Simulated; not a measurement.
# LaH3O3: from the listed structure to its properties, part 3 of 4

Aim: for LaH3O3, relax cell and atoms and see whether it has a gap, which orbitals make up the states near it and how charge is shared.

DFT r2SCAN, scalar-relativistic, plane waves, PAW. The steps go on from the part before.

### Step 4. Relaxing cell and atoms

The input, input.yaml:

```yaml
crystal:
  lattice:
    - [6.5550922829, 0.0, 0.0]
    - [-3.2775461415, 5.6768764412, 0.0]
    - [0.0, 0.0, 3.837370962]
  atoms:
    - { symbol: La, position: [0.3333333333, 0.6666666667, 0.25] }
    - { symbol: La, position: [0.6666666667, 0.3333333333, 0.75] }
    - { symbol: H, position: [0.2739890198, 0.144367558, 0.25] }
    - { symbol: H, position: [0.1296214618, 0.2739890198, 0.75] }
    - { symbol: H, position: [0.855632442, 0.1296214618, 0.25] }
    - { symbol: H, position: [0.7260109802, 0.855632442, 0.75] }
    - { symbol: H, position: [0.8703785382, 0.7260109802, 0.25] }
    - { symbol: H, position: [0.144367558, 0.8703785382, 0.75] }
    - { symbol: O, position: [0.3905712958, 0.3092481145, 0.25] }
    - { symbol: O, position: [0.0813231813, 0.3905712958, 0.75] }
    - { symbol: O, position: [0.6907518855, 0.0813231813, 0.25] }
    - { symbol: O, position: [0.6094287042, 0.6907518855, 0.75] }
    - { symbol: O, position: [0.9186768187, 0.6094287042, 0.25] }
    - { symbol: O, position: [0.3092481145, 0.9186768187, 0.75] }
basis:
  ecutwfc: 500
kpoints:
  mp_grid: { grid: [6, 6, 6] }
hamiltonian:
  xc: r2scan
scf:
  occupations: { method: gaussian, width: 0.02 }
output:
  forces: true
  stress: true
  eigenvalues: true
  write_density: true
  write_potential: true
  elf: true
  volumetric_format: npy
relax:
  adjacent_minimum: "off"
  f_tol: 0.005
  max_steps: 80
  cell: { stress_tol: 0.05 }
```

Run with:

```sh
dft run input.yaml --threads 4 --pin off --max-ram 10240MiB --backend cpu --events-out ev --progress --plain --runs-dir out
```

Log:

```text
Warning: RAYON_NUM_THREADS=4 ignored (pool sized by the plan → 4); use --threads N
Engine: dft, x86_64-unknown-linux-gnu
Pseudopotentials: kind: paw
Pseudopotential: La, paw, valence charge 11, recommended cutoff 500 eV (meta_gga), La.paw
Pseudopotential: H, paw, valence charge 1, recommended cutoff 500 eV (meta_gga), H.paw
Pseudopotential: O, paw, valence charge 6, recommended cutoff 500 eV (meta_gga), O.paw
Functional definition: r2SCAN
  parameter k0 = 0.174
  parameter k1 = 0.065
  parameter a1 = 4.9479
  exchange = r2scan_x(k0 = k0, k1 = k1, a1 = a1)
  correlation = r2scan_c
Crystal: 14 atoms, lattice volume = 142.798 Å³
Basis set: ecut = 500 eV, 3607 PW (Γ), exchange–correlation on 192×192×120 points (64 copies of the dense FFT grid, shifted against one another)
Bands: 46, of which v1, the nominal top of the filled ones, is band 32 counted from 1 (31 counted from 0)
Symmetry: 12 space group operations
Space group: P63/m (ITA 176), of the structure as read, at distance tolerance 5.2e-5 Å
k-points: 32 of 216
Non-local potential: La, projectors of the file, l = 0: 3, l = 1: 2, l = 2: 2, l = 3: 3
Non-local potential: H, projectors of the file, l = 0: 2, l = 1: 1
Non-local potential: O, projectors of the file, l = 0: 2, l = 1: 2, l = 2: 1
PAW form: soft (Blöchl's): semilocal exchange-correlation on the pseudo side does not see the compensation charge
PAW frozen core: La, regenerated for the run's functional (the file was generated under x = pbe(κ = 0.804, μ = 0.2195149727645171), c = pbe(β = 0.06672455060314922))
PAW frozen core: O, regenerated for the run's functional (the file was generated under x = pbe(κ = 0.804, μ = 0.2195149727645171), c = pbe(β = 0.06672455060314922))
PAW one-centre angular grid: La, 974 points (default); XC on 160 Gauss nodes
PAW one-centre angular grid: H, 302 points (default); XC on 160 Gauss nodes
PAW one-centre angular grid: O, 302 points (default); XC on 160 Gauss nodes
Initial density: superposition of atomic densities (neutral atoms: chi_scale 0, normalization atom), corrected by the library's trained network
Initial wavefunctions: pseudopotential atomic-orbital guess
Functional: x = r2scan, c = r2scan; τ floored in thin density (d = 2e-4 eV/Å³)
SCF iter   1: F=—  HF=-16050.197194 eV  |F-HF|=—  |Δ(HF+E_count)|=         —  Δρ=9.54e-3  dr2=1.65e-1  dr2_τ=6.68e-1  ethr=1.77e-3  ⟨swp⟩=8.7  Hψ=7520  notcnv=0
preconditioner: auto → Resta (q_TF=auto, 2.387 Å⁻¹)  ε∞=3.8  [insulator: Δε(μ)=4.256 eV  Ē_g=14.369 eV  σ=0.020 eV  W_gap=1.00  n_scr=32 (ndim 8)  ℏωp=24.1 eV  f_vac=0.048  D(μ)=0.00/eV (n_scr^D=0)  ε∞_Penn≈3.8]
SCF iter   2: F=—  HF=-16050.133329 eV  |F-HF|=—  |Δ(HF+E_count)|=   6.39e-2  Δρ=4.79e-3  dr2=2.41e-2  dr2_τ=3.87e-3  ethr=2.58e-4  ⟨swp⟩=3.3  Hψ=3281  notcnv=0  defer=172
SCF iter   3: F=—  HF=-16050.122892 eV  |F-HF|=—  |Δ(HF+E_count)|=   1.04e-2  Δρ=1.38e-3  dr2=3.01e-3  dr2_τ=3.63e-4  ethr=3.76e-5  ⟨swp⟩=4.7  Hψ=3094  notcnv=0  defer=172
SCF iter   4: F=—  HF=-16050.123367 eV  |F-HF|=—  |Δ(HF+E_count)|=   4.75e-4  Δρ=4.58e-4  dr2=1.64e-4  dr2_τ=2.22e-5  ethr=4.70e-6  ⟨swp⟩=3.5  Hψ=2850  notcnv=0  defer=172
SCF iter   5: F=—  HF=-16050.123426 eV  |F-HF|=—  |Δ(HF+E_count)|=   5.92e-5  Δρ=1.39e-4  dr2=3.24e-5  dr2_τ=1.75e-6  ethr=2.57e-7  ⟨swp⟩=2.5  Hψ=2761  notcnv=0  defer=172
SCF iter   6: F=—  HF=-16050.123424 eV  |F-HF|=—  |Δ(HF+E_count)|=   2.21e-6  Δρ=1.30e-5  dr2=3.19e-7  dr2_τ=2.83e-8  ethr=5.07e-8  ⟨swp⟩=2.8  Hψ=2714  notcnv=0  defer=172
SCF iter   7: F=-16050.123424 eV  HF=-16050.123424 eV  |F-HF|=1.73e-8  |Δ(HF+E_count)|=   1.77e-7  Δρ=5.07e-6  dr2=4.97e-8  dr2_τ=2.55e-9  ethr=1.56e-10  ⟨swp⟩=17.7  Hψ=12609  notcnv=0
SCF 1 converged in 7 iterations: F = -16050.123424 eV  dr2 = 4.97e-8
relax step   1: F+E_penalty+E_count = -16050.12342404 eV  Δ(F+E_penalty+E_count) = +0.000e0 eV  max|allowed force component| = 2.977e-2 eV/Å  Δτ_max = 0.0000 Å  P = -0.079 GPa  Ω = 142.798 Å³  (7 SCF iters, dr2 threshold 1.00e-7 eV, accepted)
Crystal: 14 atoms, lattice volume = 143.245 Å³
Basis set: ecut = 500 eV, 3621 PW (Γ), exchange–correlation on 192×192×120 points (64 copies of the dense FFT grid, shifted against one another)
Initial density: handed on by an earlier stage of this run
Initial wavefunctions: those handed on with the density
iter 1 solved again at ethr=3.07e-5 eV; its pass at ethr=3.10e-3 eV (dr2=1.96e-2 eV) is discarded
SCF iter   1: F=—  HF=-16050.054452 eV  |F-HF|=—  |Δ(HF+E_count)|=         —  Δρ=7.84e-3  dr2=2.02e-2  dr2_τ=1.86e-1  ethr=3.07e-5  ⟨swp⟩=2.2  Hψ=7685  notcnv=0
preconditioner: auto → Resta (q_TF=auto, 2.385 Å⁻¹)  ε∞=4.0  [insulator: Δε(μ)=4.299 eV  Ē_g=13.889 eV  σ=0.020 eV  W_gap=1.00  n_scr=32 (ndim 8)  ℏωp=24.0 eV  f_vac=0.063  D(μ)=0.00/eV (n_scr^D=0)  ε∞_Penn≈4.0]
SCF iter   2: F=—  HF=-16050.103105 eV  |F-HF|=—  |Δ(HF+E_count)|=   4.87e-2  Δρ=4.27e-3  dr2=7.16e-3  dr2_τ=1.13e-3  ethr=3.07e-5  ⟨swp⟩=3.3  Hψ=3067  notcnv=0
SCF iter   3: F=—  HF=-16050.108686 eV  |F-HF|=—  |Δ(HF+E_count)|=   5.58e-3  Δρ=4.71e-4  dr2=4.21e-4  dr2_τ=4.23e-5  ethr=1.12e-5  ⟨swp⟩=2.0  Hψ=2456  notcnv=0
SCF iter   4: F=—  HF=-16050.108858 eV  |F-HF|=—  |Δ(HF+E_count)|=   1.72e-4  Δρ=1.88e-4  dr2=1.09e-4  dr2_τ=2.72e-6  ethr=6.57e-7  ⟨swp⟩=2.0  Hψ=2265  notcnv=0
SCF iter   5: F=—  HF=-16050.108913 eV  |F-HF|=—  |Δ(HF+E_count)|=   5.49e-5  Δρ=1.62e-4  dr2=2.69e-5  dr2_τ=3.74e-6  ethr=1.70e-7  ⟨swp⟩=2.0  Hψ=2411  notcnv=0
SCF iter   6: F=—  HF=-16050.108906 eV  |F-HF|=—  |Δ(HF+E_count)|=   6.84e-6  Δρ=5.07e-5  dr2=1.86e-6  dr2_τ=1.71e-7  ethr=4.20e-8  ⟨swp⟩=2.0  Hψ=2394  notcnv=0
SCF iter   7: F=-16050.108907 eV  HF=-16050.108907 eV  |F-HF|=3.16e-8  |Δ(HF+E_count)|=   9.56e-7  Δρ=7.90e-6  dr2=4.97e-8  dr2_τ=9.05e-9  ethr=8.66e-11  ⟨swp⟩=11.7  Hψ=12820  notcnv=0
SCF 2 converged in 7 iterations: F = -16050.108907 eV  dr2 = 4.97e-8
relax step   2: F+E_penalty+E_count = -16050.10890734 eV  Δ(F+E_penalty+E_count) = +1.452e-2 eV  max|allowed force component| = 1.129e-1 eV/Å  Δτ_max = 0.0600 Å  P = +0.254 GPa  Ω = 143.245 Å³  energy of the carried Pulay correction = -2.811e-4 eV  (7 SCF iters, dr2 threshold 5.54e-8 eV, rejected (line search))
Crystal: 14 atoms, lattice volume = 142.824 Å³
Basis set: ecut = 500 eV, 3609 PW (Γ), exchange–correlation on 192×192×120 points (64 copies of the dense FFT grid, shifted against one another)
iter 1 solved again at ethr=1.94e-5 eV; its pass at ethr=3.10e-3 eV (dr2=1.24e-2 eV) is discarded
SCF iter   1: F=—  HF=-16050.100269 eV  |F-HF|=—  |Δ(HF+E_count)|=         —  Δρ=6.00e-3  dr2=1.16e-2  dr2_τ=1.20e-1  ethr=1.94e-5  ⟨swp⟩=2.3  Hψ=7413  notcnv=0
preconditioner: auto → Resta (q_TF=auto, 2.387 Å⁻¹)  ε∞=4.0  [insulator: Δε(μ)=4.318 eV  Ē_g=13.891 eV  σ=0.020 eV  W_gap=1.00  n_scr=32 (ndim 8)  ℏωp=24.1 eV  f_vac=0.043  D(μ)=0.00/eV (n_scr^D=0)  ε∞_Penn≈4.0]
SCF iter   2: F=—  HF=-16050.121834 eV  |F-HF|=—  |Δ(HF+E_count)|=   2.16e-2  Δρ=3.30e-3  dr2=4.26e-3  dr2_τ=6.28e-4  ethr=1.82e-5  ⟨swp⟩=2.9  Hψ=2964  notcnv=0
SCF iter   3: F=—  HF=-16050.124889 eV  |F-HF|=—  |Δ(HF+E_count)|=   3.05e-3  Δρ=6.77e-4  dr2=6.34e-4  dr2_τ=9.23e-5  ethr=6.66e-6  ⟨swp⟩=2.2  Hψ=2534  notcnv=0
SCF iter   4: F=—  HF=-16050.124846 eV  |F-HF|=—  |Δ(HF+E_count)|=   4.24e-5  Δρ=2.31e-4  dr2=1.09e-4  dr2_τ=4.98e-6  ethr=9.91e-7  ⟨swp⟩=2.0  Hψ=2185  notcnv=0
SCF iter   5: F=—  HF=-16050.124874 eV  |F-HF|=—  |Δ(HF+E_count)|=   2.75e-5  Δρ=8.98e-5  dr2=1.63e-5  dr2_τ=2.04e-6  ethr=1.70e-7  ⟨swp⟩=2.5  Hψ=2433  notcnv=0
SCF iter   6: F=—  HF=-16050.124880 eV  |F-HF|=—  |Δ(HF+E_count)|=   6.46e-6  Δρ=4.81e-5  dr2=1.90e-6  dr2_τ=2.16e-7  ethr=2.54e-8  ⟨swp⟩=2.1  Hψ=2425  notcnv=0
SCF iter   7: F=—  HF=-16050.124881 eV  |F-HF|=—  |Δ(HF+E_count)|=   4.88e-7  Δρ=8.00e-6  dr2=4.39e-8  dr2_τ=7.67e-9  ethr=2.97e-9  ⟨swp⟩=2.3  Hψ=2425  notcnv=0
SCF iter   8: F=—  HF=-16050.124881 eV  |F-HF|=—  |Δ(HF+E_count)|=   3.81e-8  Δρ=1.97e-6  dr2=3.30e-9  dr2_τ=4.24e-10  ethr=6.85e-11  ⟨swp⟩=2.0  Hψ=2428  notcnv=0
SCF iter   9: F=-16050.124881 eV  HF=-16050.124881 eV  |F-HF|=1.27e-11  |Δ(HF+E_count)|=   1.94e-9  Δρ=1.58e-7  dr2=2.59e-11  dr2_τ=3.25e-12  ethr=1.00e-12  ⟨swp⟩=8.2  Hψ=9571  notcnv=0
SCF 3 converged in 9 iterations: F = -16050.124881 eV  dr2 = 2.59e-11
relax step   3: F+E_penalty+E_count = -16050.12488083 eV  Δ(F+E_penalty+E_count) = -1.457e-3 eV  max|allowed force component| = 1.056e-2 eV/Å  Δτ_max = 0.0155 Å  P = +0.006 GPa  Ω = 142.824 Å³  energy of the carried Pulay correction = -1.637e-5 eV  (9 SCF iters, accepted)
[... 9 lines left out ...]
relax step   4: F+E_penalty+E_count = -16050.12488961 eV  Δ(F+E_penalty+E_count) = -8.782e-6 eV  max|allowed force component| = 2.229e-2 eV/Å  Δτ_max = 0.0013 Å  P = -0.041 GPa  Ω = 142.772 Å³  energy of the carried Pulay correction = +1.644e-5 eV  (5 SCF iters, dr2 threshold 6.97e-9 eV, rejected (line search))
[... 9 lines left out ...]
relax step   5: F+E_penalty+E_count = -16050.12491420 eV  Δ(F+E_penalty+E_count) = -3.338e-5 eV  max|allowed force component| = 1.781e-3 eV/Å  Δτ_max = 0.0006 Å  P = -0.004 GPa  Ω = 142.798 Å³  energy of the carried Pulay correction = +2.327e-7 eV  (6 SCF iters, accepted)
Initial wavefunctions: pseudopotential atomic-orbital guess (no wavefunctions were taken with the density)
iter 1 solved again at ethr=3.81e-7 eV; its pass at ethr=3.10e-3 eV (dr2=2.44e-4 eV) is discarded
SCF iter   1: F=—  HF=-16050.124810 eV  |F-HF|=—  |Δ(HF+E_count)|=         —  Δρ=1.20e-5  dr2=1.01e-8  dr2_τ=3.84e-9  ethr=3.81e-7  ⟨swp⟩=4.0  Hψ=11817  notcnv=0
eigensolver tolerance schedule: the retry pair's looser diagonalisation over-reported the residual by 24214.08 of it (diagonalisation noise at an unbounded share of the residual, at the tolerance the schedule requests for it); recorded, not acted on — ethr = c·dr2/N_el stays at c = 1.0e-1
preconditioner: auto → Resta (q_TF=auto, 2.387 Å⁻¹)  ε∞=4.0  [insulator: Δε(μ)=4.282 eV  Ē_g=13.883 eV  σ=0.020 eV  W_gap=1.00  n_scr=32 (ndim 8)  ℏωp=24.1 eV  f_vac=0.049  D(μ)=0.00/eV (n_scr^D=0)  ε∞_Penn≈4.0]
SCF iter   2: F=—  HF=-16050.124908 eV  |F-HF|=—  |Δ(HF+E_count)|=   9.83e-5  Δρ=6.16e-6  dr2=3.47e-9  dr2_τ=1.08e-8  ethr=1.57e-11  ⟨swp⟩=4.4  Hψ=4323  notcnv=0
SCF iter   3: F=—  HF=-16050.124908 eV  |F-HF|=—  |Δ(HF+E_count)|=   8.07e-8  Δρ=3.56e-6  dr2=6.98e-10  dr2_τ=3.55e-9  ethr=5.42e-12  ⟨swp⟩=2.1  Hψ=2175  notcnv=0
SCF iter   4: F=-16050.124908 eV  HF=-16050.124908 eV  |F-HF|=5.98e-10  |Δ(HF+E_count)|=   4.11e-8  Δρ=4.61e-7  dr2=3.70e-11  dr2_τ=6.25e-11  ethr=1.00e-12  ⟨swp⟩=6.8  Hψ=8606  notcnv=0
SCF 6 converged in 4 iterations: F = -16050.124908 eV  dr2 = 3.70e-11
relax step   6: F+E_penalty+E_count = -16050.12490837 eV  Δ(F+E_penalty+E_count) = +5.837e-6 eV  max|allowed force component| = 1.765e-3 eV/Å  Δτ_max = 0.0000 Å  P = -0.004 GPa  Ω = 142.798 Å³  stress off target by 1.18e-2 GPa  SCF on the basis re-selected at this cell (its energy is not comparable with the rows above)  (4 SCF iters)
basis re-selected at this cell: Δ(F+E_penalty+E_count) = +5.837e-6 eV, ΔP = +0.000 GPa vs the last step (what re-selecting the basis moved, of the pressure what is left beyond the Pulay correction that the steps carried, after the strain that the cell walked since its last selection, with what the two solves' SCF thresholds leave and, on support functions, any second-order correction that the steps lacked; it is no measure of the basis error at this ecutwfc). This SCF's stress stands 1.18e-2 GPa from its target on what of the cell is left free (relax.cell.stress_tol is 5.00e-2 GPa) and its largest allowed force component is 1.77e-3 eV/Å (relax.f_tol is 5.00e-3 eV/Å): within both
SCF converged after 4 iterations
Free energy (F): -16050.124908 eV
Harris-Foulkes:  -16050.124908 eV  (|F-HF|=5.98e-10)
Internal energy: -16050.124908 eV  (E = F + TS)
E sigma→0 (E₀):  -16050.124908 eV
Fermi energy:    7.480332 eV
--- Per-component energies (eV) ---
  E_band       = -263.871034
  E_kinetic    = 1528.838231
  E_local      = -3305.917767  (includes V_loc(G=0)·N_el)
  E_nonlocal   = 484.507682
  E_hartree    = 1178.932032
  E_xc         = -761.230990
  E_vxc        = -1037.241243  (∫ρ·V_xc dr)
  E_paw        = -11841.014949  (= ΣΔE_a)
  E_vpaw       = -355.383649  (= ΣTr[D̂ρ^β])
  E_aug_tail   = 0.003509  (compensation charges beyond the density's cutoff)
  E_vtau       = 63.458430  (kinetic-family band-sum trace: ∫τ·v_τ [+ j·A + Jᵃ·Aᵃ] dr)
  E_ewald      = -3334.188035
  E_core_change = -0.054621  (= ΣΔE_core)
  E_smearing   = -0.000000  (= −TS)
  E_closure    = -0.000000  (closes the sum)
  Σ components = -16050.124908   (vs F -16050.124908, Δ=0.00e0)
--- Forces (eV/Å), atoms counted from 1 ---
  atom   1  La    -0.00000000     0.00000000     0.00000000
  atom   2  La     0.00000000    -0.00000000     0.00000000
  atom   3  H      0.00071796    -0.00162394     0.00000000
  atom   4  H      0.00176536    -0.00019020     0.00000000
  atom   5  H      0.00104740     0.00143374     0.00000000
  atom   6  H     -0.00071796     0.00162394     0.00000000
  atom   7  H     -0.00176536     0.00019020     0.00000000
  atom   8  H     -0.00104740    -0.00143374     0.00000000
  atom   9  O     -0.00006825    -0.00036094     0.00000000
  atom  10  O      0.00027846    -0.00023957     0.00000000
  atom  11  O      0.00034671     0.00012136     0.00000000
  atom  12  O      0.00006825     0.00036094     0.00000000
  atom  13  O     -0.00027846     0.00023957     0.00000000
  atom  14  O     -0.00034671    -0.00012136     0.00000000
  max |Σ_I F_I| component: 8.67e-19 eV/Å
--- Stress (GPa, compression-positive) ---
        0.000564       0.000003      -0.000000
       -0.000003       0.000564       0.000000
       -0.000000       0.000000      -0.011773
  P = ⅓ Tr σ = -0.0035 GPa (-0.035 kbar)
--- Band table (eV; the first three rows and the last of 32) ---
  k-point 0: bands = ["-25.2450", "-25.1471", "-13.6702", "-13.5413", "-13.5413", "-13.4760", "-13.4760", "-13.0023", "-8.3037", "-8.1663", "-8.1663", "-8.1233", "-8.1188", "-8.1188", "-0.4420", "0.1779", "0.1779", "0.5599", "0.5599", "0.7032", "2.7863", "3.1200", "3.4314", "3.4314", "3.7434", "3.7434", "3.7829", "4.0944", "4.0944", "4.6713", "4.6713", "5.3395", "9.6212", "10.8544", "11.1558", "11.1558", "11.1634", "11.1930", "11.1930", "11.2076", "11.2265", "11.2915", "11.2915", "11.3513", "11.3773", "11.3773"]
  k-point 1: bands = ["-25.2193", "-25.1341", "-13.7228", "-13.4966", "-13.4966", "-13.4398", "-13.4398", "-13.1752", "-8.2560", "-8.2344", "-8.2344", "-8.1978", "-8.1978", "-8.1582", "-0.2566", "0.1966", "0.1966", "0.4461", "0.4461", "0.6968", "2.8649", "3.3208", "3.5158", "3.5158", "3.7207", "3.7207", "3.8649", "4.1036", "4.1036", "4.6882", "4.6882", "4.9134", "10.0687", "10.8788", "11.1052", "11.1253", "11.1253", "11.1677", "11.1677", "11.2109", "11.2203", "11.3093", "11.3093", "11.3502", "11.3719", "11.3719"]
  k-point 2: bands = ["-25.1623", "-25.1125", "-13.8083", "-13.5235", "-13.4006", "-13.4006", "-13.3674", "-13.3674", "-8.3753", "-8.3753", "-8.3591", "-8.3591", "-8.1978", "-8.1936", "0.1288", "0.2273", "0.2273", "0.2905", "0.2905", "0.6401", "3.0246", "3.5763", "3.5763", "3.6500", "3.6500", "3.7125", "4.1029", "4.1695", "4.2054", "4.2054", "4.6595", "4.6595", "10.8892", "10.9262", "11.0223", "11.1295", "11.1295", "11.1581", "11.1581", "11.2110", "11.2329", "11.2936", "11.2936", "11.3326", "11.3326", "11.3485"]
  k-point 31: bands = ["-25.1170", "-25.1170", "-13.8291", "-13.8291", "-13.3928", "-13.3928", "-13.2446", "-13.2446", "-8.5560", "-8.5560", "-8.3900", "-8.3900", "-8.0240", "-8.0240", "-0.1329", "-0.1329", "-0.0652", "-0.0652", "0.7241", "0.7241", "3.2182", "3.2182", "3.5433", "3.5433", "3.7512", "3.7512", "4.3896", "4.3896", "4.4492", "4.4492", "4.6306", "4.6306", "11.0215", "11.0215", "11.0651", "11.0651", "11.1431", "11.1431", "11.1956", "11.1956", "11.2216", "11.2216", "11.2472", "11.2472", "11.3363", "11.3363"]
--- Relaxed structure (5 steps of the walk, 3 accepted, 1 SCFs on fresh bases) ---
  F+E_penalty+E_count = -16050.12490837 eV   max|allowed force component| = 1.765e-3 eV/Å   (the final SCF, on the basis selected at the relaxed cell)
  cell:  # Å, volume = 142.7976 Å³
    - [6.552086565756566, 2.885436382646558e-11, 0.0]
    - [-3.276043282903271, 5.674273413725499, 0.0]
    - [0.0, 0.0, 3.8408825569916623]
  atoms:
    - { symbol: La, position: [0.3333333333333333, 0.6666666666666669, 0.25] }
    - { symbol: La, position: [0.6666666666666667, 0.33333333333333337, 0.75] }
    - { symbol: H, position: [0.27618083083464107, 0.14396022410865578, 0.25] }
    - { symbol: H, position: [0.1322206067259853, 0.2761808308346411, 0.75] }
    - { symbol: H, position: [0.8560397758913443, 0.1322206067259853, 0.25] }
    - { symbol: H, position: [0.723819169165359, 0.8560397758913446, 0.75] }
    - { symbol: H, position: [0.8677793932740148, 0.723819169165359, 0.25] }
    - { symbol: H, position: [0.14396022410865572, 0.8677793932740149, 0.75] }
    - { symbol: O, position: [0.3913656307422281, 0.30943719007886317, 0.25] }
    - { symbol: O, position: [0.081928440663365, 0.3913656307422282, 0.75] }
    - { symbol: O, position: [0.6905628099211368, 0.081928440663365, 0.25] }
    - { symbol: O, position: [0.6086343692577719, 0.690562809921137, 0.75] }
    - { symbol: O, position: [0.9180715593366351, 0.6086343692577719, 0.25] }
    - { symbol: O, position: [0.3094371900788631, 0.9180715593366351, 0.75] }
```

It took 71 s on 4 threads of Intel Xeon at 2.70GHz, shared host; peak memory 0.97 GiB.

Relaxation path:

| step | energy from step 1 (eV/cell) | largest force component (eV/Å) | pressure (GPa) | volume (Å³) |
| --- | --- | --- | --- | --- |
| 1 | 0.0000 | 0.0298 | -0.08 | 142.80 |
| 2 | 0.0145 | 0.1129 | 0.25 | 143.25 |
| 3 | -0.0015 | 0.0106 | 0.01 | 142.82 |
| 4 | -0.0015 | 0.0223 | -0.04 | 142.77 |
| 5 | -0.0015 | 0.0018 | 0.00 | 142.80 |
| 6 | -0.0015 | 0.0018 | 0.00 | 142.80 |

Step 1 is the start. Step 6 repeats the geometry before it on a plane-wave basis chosen anew for that cell, so its energy need not be comparable with the rows above. Steps 2, 4 were tried and not accepted.

|  | before | after | change |
| --- | --- | --- | --- |
| a (Å) | 6.555 | 6.552 | 0.0 % |
| b (Å) | 6.555 | 6.552 | 0.0 % |
| c (Å) | 3.837 | 3.841 | +0.1 % |
| volume (Å³/atom) | 10.20 | 10.20 | 0.0 % |
| shortest distance (Å) | 0.962 | 0.963 | 0.0 % |
| space group (0.01 Å) | P6_3/m | P6_3/m | same |

The run keeps the 12 symmetry operations of the start, so it could not have lowered the symmetry.

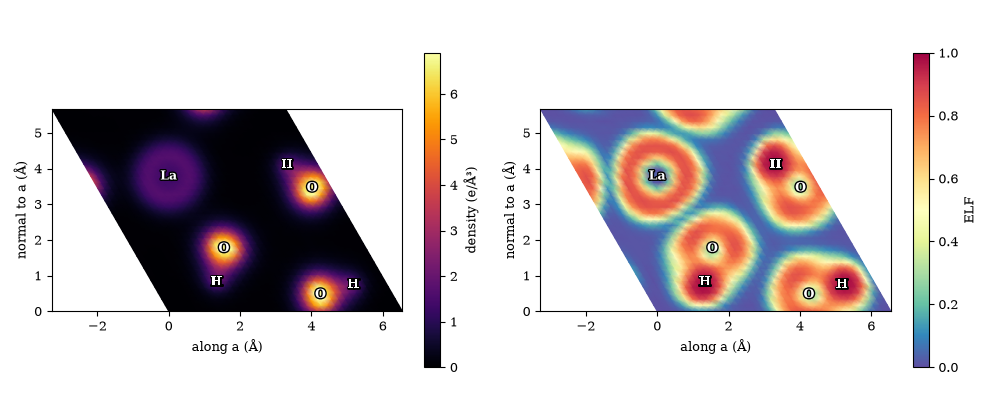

Density (left) and ELF (right) in a lattice plane of the grid's cell (edges 6.55 and 6.55 Å, at 0.250 of the third edge), which holds La and H and O. Only atoms in the plane are labelled. Both are smooth fields of the valence electrons: close to the nuclei they are not physical.

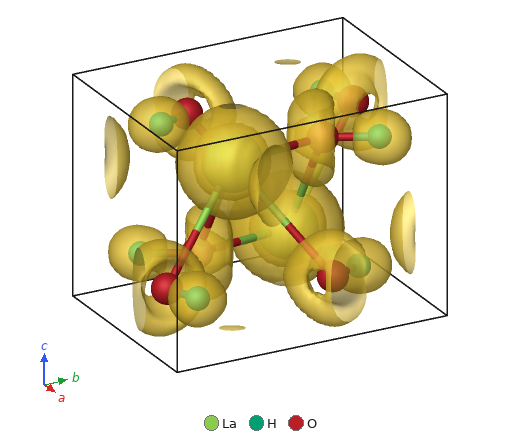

Surface of ELF = 0.81, drawn in one cell.

Maxima of ELF outside the ion cores: 0.98 at H; 0.87 beside O, off the lines to its neighbours, 0.7 Å from O.

[end of part 3 of 4]
